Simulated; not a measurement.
# SiC/Be2C/MgB2: a contact from a semiconductor to a metal, part 3 of 5

Wanted: barrier heights, local density of states and T(E) for SiC/Be2C/MgB2. The semiconductor is SiC zinc blende(111), undoped, with its far face capped by hydrogen, and the metal is MgB2 AlB2(0001), with Be2C fluorite(111) between them (whole trilayers). After relaxation the nearest pair at the metal is Mg–Be at 2.72 Å, at a slant. The common net has a side of 3.097 Å, which strains the semiconductor by +0.0 %, the layer between by +1.1 % and the metal by +0.9 %, against typed lattice constants near PBE's. The first steps treat the bulk crystals alone.

PBE DFT, plane waves, PAW files (the session's first sound run).

So far. Step 4 (Relaxing the interfaces): The largest force component on a free atom ends at 0.029 eV/Å. At one or more of this run's solves the program warned of density in the dipole ramp over its bound, where dipole, forces and levels can be off.

## Step 5: The contact's transmission, atomic planes in the barrier 6, gap between the electrodes 7.94 Å

This step: PBE DFT, plane waves, PAW files; ballistic transmission by layer matching between semi-infinite leads.

System of this step: SiC/Be2C/MgB2. The cell holds 39 atoms: 9 C, 7 Si, 4 Be, 6 Mg, 12 B and 1 H. Cell: a = 3.097 Å, b = 3.097 Å, c = 57.977 Å, α = 90.0°, β = 90.0°, γ = 120.0°. Regions: left electrode, 14 atoms (7 C and 7 Si); barrier, 6 atoms (4 Be and 2 C); right electrode, 18 atoms (6 Mg and 12 B). Vacuum lies along c.

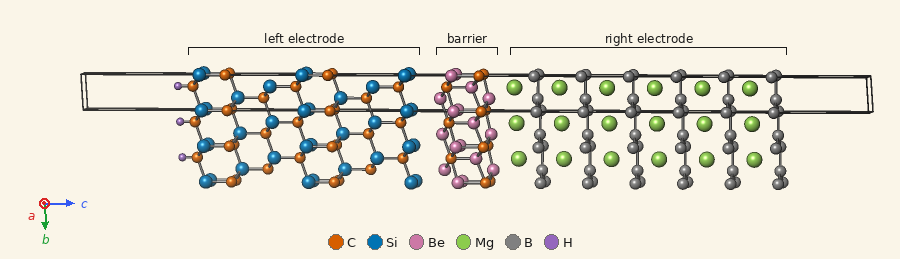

The cell of this step (carbon orange, silicon blue, beryllium pink, magnesium green, boron grey, hydrogen purple). Bonds to atoms that aren't drawn are left out. 1×3×1 cells are drawn. Some periodic images of atoms are drawn too.

The semiconductor is one lead and the metal the other. The lead's open channels mark its band edges against the Fermi level.

Input file input.yaml:

```yaml
crystal:
  lattice:
    - [3.097, 0.0, 0.0]
    - [-1.5485, 2.6820806755, 0.0]
    - [0.0, 0.0, 57.9771752106]
  atoms:
    - { symbol: C, position: [0.66666667, 0.33333333, 0.1397101527] }
    - { symbol: Si, position: [0.0, 0.0, 0.15061288] }
    - { symbol: C, position: [0.0, 0.0, 0.183325117] }
    - { symbol: Si, position: [0.33333333, 0.66666667, 0.1942278444] }
    - { symbol: C, position: [0.33333333, 0.66666667, 0.2269400814] }
    - { symbol: Si, position: [0.66666667, 0.33333333, 0.2378428088] }
    - { symbol: C, position: [0.66666667, 0.33333333, 0.2705550458] }
    - { symbol: Si, position: [0.0, 0.0, 0.2814577731] }
    - { symbol: C, position: [0.0, 0.0, 0.3141700101] }
    - { symbol: Si, position: [0.33333333, 0.66666667, 0.3250727375] }
    - { symbol: C, position: [0.33333333, 0.66666667, 0.3577849745] }
    - { symbol: Si, position: [0.66666667, 0.33333333, 0.3686877019] }
    - { symbol: C, position: [0.66666667, 0.33333333, 0.401493298] }
    - { symbol: Si, position: [0.0, 0.0, 0.4121217919] }
    - { symbol: Be, position: [0.33333333, 0.66666667, 0.4519216079] }
    - { symbol: C, position: [0.66666667, 0.33333333, 0.4629103479] }
    - { symbol: Be, position: [0.0, 0.0, 0.4715822639] }
    - { symbol: Be, position: [0.66666667, 0.33333333, 0.4945209841] }
    - { symbol: C, position: [0.0, 0.0, 0.5066970465] }
    - { symbol: Be, position: [0.33333333, 0.66666667, 0.51382955] }
    - { symbol: Mg, position: [0.66666667, 0.33333333, 0.5490989221] }
    - { symbol: B, position: [0.0, 0.0, 0.5768190474] }
    - { symbol: B, position: [0.33333333, 0.66666667, 0.5759894968] }
    - { symbol: Mg, position: [0.66666667, 0.33333333, 0.6065358061] }
    - { symbol: B, position: [0.0, 0.0, 0.6368388089] }
    - { symbol: B, position: [0.33333333, 0.66666667, 0.6368388089] }
    - { symbol: Mg, position: [0.66666667, 0.33333333, 0.6671418116] }
    - { symbol: B, position: [0.0, 0.0, 0.6974448144] }
    - { symbol: B, position: [0.33333333, 0.66666667, 0.6974448144] }
    - { symbol: Mg, position: [0.66666667, 0.33333333, 0.7277478172] }
    - { symbol: B, position: [0.0, 0.0, 0.7580508199] }
    - { symbol: B, position: [0.33333333, 0.66666667, 0.7580508199] }
    - { symbol: Mg, position: [0.66666667, 0.33333333, 0.7883538227] }
    - { symbol: B, position: [0.0, 0.0, 0.8186568255] }
    - { symbol: B, position: [0.33333333, 0.66666667, 0.8186568255] }
    - { symbol: Mg, position: [0.66666667, 0.33333333, 0.8489598283] }
    - { symbol: B, position: [0.0, 0.0, 0.879262831] }
    - { symbol: B, position: [0.33333333, 0.66666667, 0.879262831] }
    - { symbol: H, position: [0.66666667, 0.33333333, 0.120737169] }
kpoints:
  mp_grid: { grid: [12, 12, 1] }
scf:
  occupations: { method: fermi_dirac, width: 0.1 }
  max_iter: 150
hamiltonian:
  xc: pbe
efield:
  axis: 3
  dipole_correction: true
output:
  transmission:
    kmesh: [18, 18]
    e_range: [-2.5, 2.5]
    de: 0.05
    leads: [[5, 7], [29, 32]]
  dos: { projected: true, e_range: [-6, 5], de: 0.05 }
  write_potential: true
  write_density: true
  volumetric_format: npy
  elf: true
```

Started as:

```bash
$ dft run input.yaml --threads 4 --pin off --max-ram 16384MiB --backend cpu --events-out ev --progress --plain --runs-dir out
```

Numbers of over 12 decimals in the logs are rounded to 6 here.

The program printed:

```text
[...]
Crystal: 39 atoms, lattice volume = 481.582 Å³
Basis set: ecut = 420 eV, 9361 PW (Γ)
Bands: 124, of which v1, the nominal top of the filled ones, is band 85 counted from 1 (84 counted from 0)
Symmetry: 6 space group operations
[...]
k-points: 19 of 144 (time reversal used)
[...]
SCF iter   1: F=—  HF=-20512.350236 eV  |F-HF|=—  |Δ(HF+E_count)|=         —  Δρ=6.18e-3  dr2=3.36e1  ethr=1.77e-3  p=-0.208 e·Å  D=-7.83e-2 V/Å  ΔV_dip=4.54 eV  dr2_dipole=3.87e1  V_vac-E_F(+/−)=6.25/1.71 eV  ⟨swp⟩=9.3  Hψ=13224  notcnv=0  defer=302
[...]
SCF iter  13: F=-20512.126858 eV  HF=-20512.126858 eV  |F-HF|=6.85e-8  |Δ(HF+E_count)|=   6.51e-8  Δρ=3.35e-6  dr2=9.51e-8  ethr=5.92e-11  p=-0.121 e·Å  D=-4.55e-2 V/Å  ΔV_dip=2.64 eV  dr2_dipole=9.12e-9  V_vac-E_F(+/−)=5.89/3.25 eV  ⟨swp⟩=21.2  Hψ=15527  notcnv=0
[...]
SCF 1 converged in 13 iterations: F = -20512.126858 eV  dr2 = 9.51e-8
[...]
transmission: 174 of 1739 steps passed
transmission: 350 of 1739 steps passed
[...]
transmission: 1739 of 1739 steps passed
WARN: The output density's exchange-correlation potential varies sharply where the density is thin. Do not read a vacuum level from v_tot or v_xc, or from such a field of the output density. On a cell that repeats whose density bears no net charge and no dipole along the vacuum's axis use v_es (v_loc + v_h of the components); under efield.dipole_correction with no amplitude use v_es + v_field, which holds any externa [...]
SCF converged after 13 iterations
Free energy (F): -20512.126858 eV
[...]
Internal energy: -20511.916164 eV  (E = F + TS)
E sigma→0 (E₀):  -20512.021511 eV
Entropy (-TS):   -0.210693 eV (-5.402 meV/atom)
Fermi energy:    6.260365 eV
Dipole field:    D = -0.045563 V/Å  (p = -0.121261 e·Å, saw-weighted, corrected)
Work function:   Φ+ = 5.8889 eV (in doubt: plateau slope 1.4e-2 eV/Å)   Φ− = 3.2487 eV
[...]
--- Band table (eV; the first three rows and the last of 19) ---
  k-point 0: bands = [... 81 lower, 6.9467, 6.9467, 7.5215, 7.5215, 7.6610, 8.7259, 8.8182, 9.9951, ... 35 higher]
  k-point 1: bands = [... 81 lower, 6.5442, 6.6545, 6.9908, 7.2652, 7.6346, 8.8090, 8.9410, 10.0513, ... 35 higher]
  k-point 2: bands = [... 81 lower, 5.9108, 6.0155, 6.3494, 6.6873, 7.4960, 9.0780, 9.2896, 10.0916, ... 35 higher]
  k-point 18: bands = [... 81 lower, 4.8473, 5.3727, 5.5936, 6.1555, 6.2340, 6.5290, 7.0408, 7.4494, ... 35 higher]
--- Transmission ---
  basis      : 73 plane waves across, 47 finite elements along
  points     : 37, standing for a mesh of 18 x 18
  energies   : 101 from -2.500000 to 2.500000 eV about the Fermi level, 0.050000 eV apart; the leads are filled to 0.000000 eV, and channels, transmission and decay are at 0.000000 eV
  crystal 0  : C1Si1, at the sites [5, 7], period 2.5287 Å, over 16.44 Å; its Hamiltonian steps by up to 7.7 meV
    offset         : up to 0.0000 Å between an atom of the period and one for which it stands
    channels       : 0.000000e0 a spin
    conductance    : none, the energies end too early or step too widely for 300 K: set another output.transmission.e_range or a lower de, or, where they end at an eighth of basis.ecutwfc, a higher one
    slowest decay  : 0.1654 /Å at (0.5000, 0.0000)
  crystal 1  : Mg1B2, at the sites [29, 32], period 3.5138 Å, over 17.57 Å; its Hamiltonian steps by up to 62.0 meV: too much for a lead, lay more layers or, if its atoms are ordered, name the step of that order
[...]
channels       : 7.901235e-1 a spin
[...]
slowest decay  : 0.1138 /Å at (0.3333, 0.1111)
  junction   : crystal 0 to crystal 1, 16.95 to 41.89 Å
    transmission   : 0.000000e0 a spin
[...]
```

Wall time 2.1 min (4 threads of Arm Neoverse V2, shared host); peak memory 2.3 GiB.

The column dr2 measures how far the density is from self-consistency, as an energy; F and HF (Harris–Foulkes) agree once it is small.

Numbers from this step:

```yaml
free_energy: -20512.1269 eV
fermi_energy: 6.260 eV
level_to_which_the_leads_are_filled: 0 eV from the Fermi level
transmission_at_the_fermi_level_a_spin_zone_mean: 0
channels_of_the_lower_lead: 0
channels_of_the_upper_lead: 0.7901
potential_step_in_the_lower_lead: 7.7 meV
potential_step_in_the_upper_lead: 62 meV
```

One spin. The transmission, zone mean by energy, zero at the Fermi level:

```csv
energy (eV),"transmission, zone mean"
-2.5000,0.366
-2.3500,0.374
-2.2500,0.357
-2.0000,0.191
-1.7500,0.0335
-1.5000,0.00198
-1.2500,1.3e-6
-1.0000,0
-0.7500,0
-0.5000,0
-0.2500,0
0.0000,0
0.2500,0
0.5000,9.3e-4
0.7500,0.00920
1.0000,0.0195
1.2500,0.0257
1.5000,0.0254
1.7500,0.0224
2.0000,0.0211
2.2500,0.0311
2.5000,0.0632
```

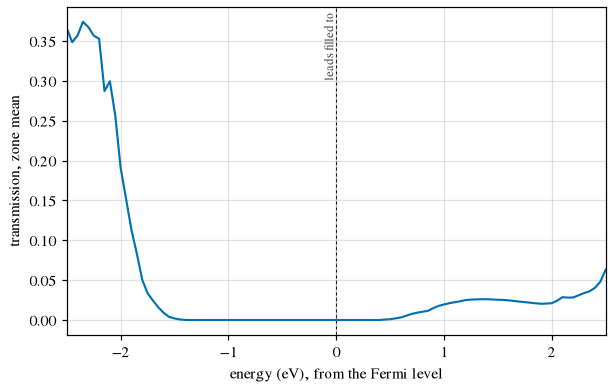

Transmission, zone mean against energy.

One spin. Table of open channels, zone mean by energy, zero at the Fermi level:

```csv
energy (eV),lower lead,upper lead
-2.500,1.52,1.01
-2.000,1.05,0.926
-1.500,0.472,0.855
-1.000,0.0648,0.827
-0.500,0,0.846
0.000,0,0.790
0.500,0.00926,0.620
1.000,0.120,0.577
1.500,0.269,0.596
2.000,0.398,0.716
2.500,0.602,0.827
```

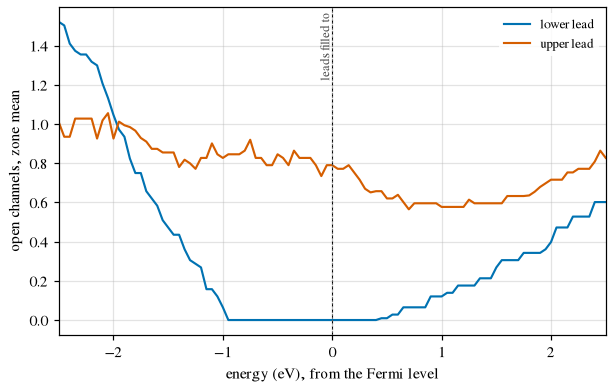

Open channels, zone mean against energy.

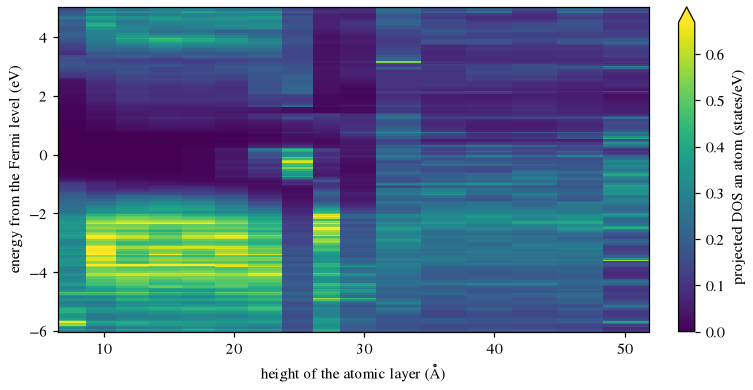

Projected DOS an atom over height of the atomic layer and energy from the Fermi level. Layers: H C Si C Si C Si C Si C Si C Si C Si Be C Be Be BeC Mg B2 Mg B2 Mg B2 Mg B2 Mg B2 Mg B2; projections on atoms miss part of the total, and the computed bands can run out at the top of the range; a column is the mean of 2 neighbouring layers, the last of those left over.

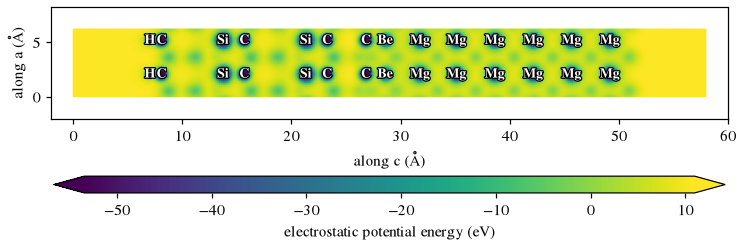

Electrostatic potential energy in the ca plane at fractional y = 0.333, with atoms of C and Si and Be and Mg and H within 0.2 Å of it. With pseudopotentials it is smooth inside the atoms' cores, unlike the true potential.

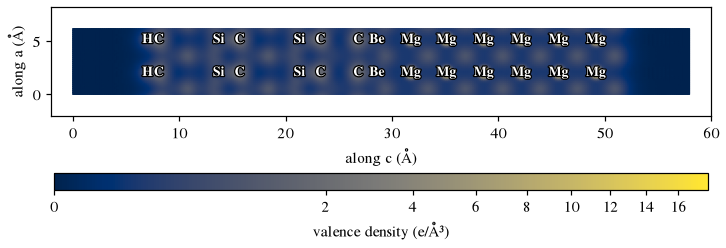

Valence density in the ca plane at fractional y = 0.333, with atoms of C and Si and Be and Mg and H within 0.2 Å of it. It is the smooth field of the valence electrons, not physical close to the nuclei. The colour scale is stretched toward low values.

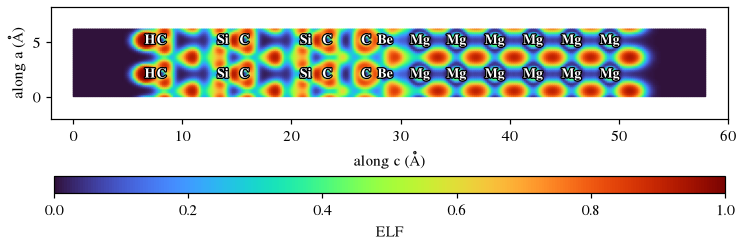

ELF in the ca plane at fractional y = 0.333, with atoms of C and Si and Be and Mg and H within 0.2 Å of it. It is the smooth field of the valence electrons, not physical close to the nuclei.

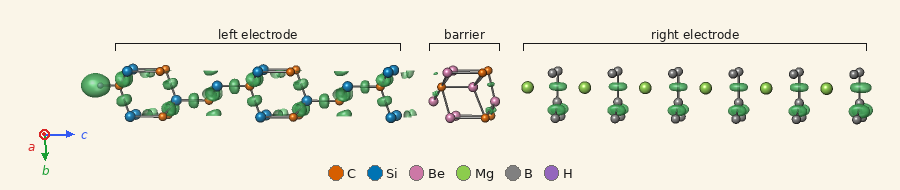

Surface of ELF = 0.85. Bonds to atoms that aren't drawn are left out.

The semiconductor's channels close between -1.00 and +0.45 eV. In the worse lead the potential repeats within 62 meV, which the program flags as too much for a lead, so the metal lead, which has this step, is on the short side. At one or more of this run's solves the program warned of density in the dipole ramp over its bound, where dipole, forces and levels can be off.

(Continued in part 4 of 5.)

[Logs are printed without paths, hosts, clocks, repeated set-up lines and the standing remarks that a program may print on its own settings, such as how far it seeks lower states.]

[Hosts, paths, dates, database ids (printed as entryN), source tags and the programs' standing remarks are cut or masked in the printed files.]
